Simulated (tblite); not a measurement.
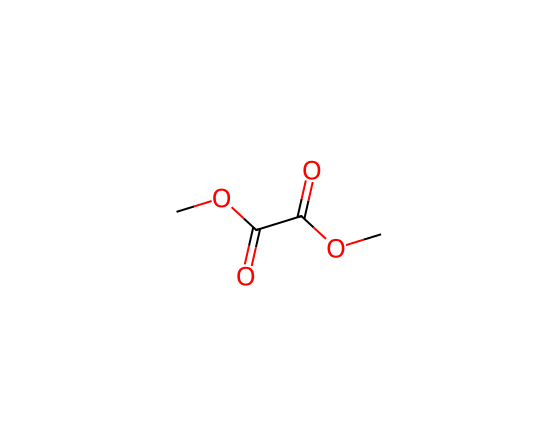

Simulated data, not a measurement (program: tblite).

Skeletal drawing of a molecule.

Write the SMILES.

COC(=O)C(=O)OC

What is the molecular formula?

C4H6O4.

An optimisation with GFN2-xTB gave a structure of which point group?

C2h.

Time and hardware: the GFN2-xTB harmonic vibrations run behind this (14 atoms in its input) took 0.31 s (wall time) on one thread of Intel Xeon Platinum 8488C, with a peak memory of 0.18 GiB. The host was shared with other jobs.
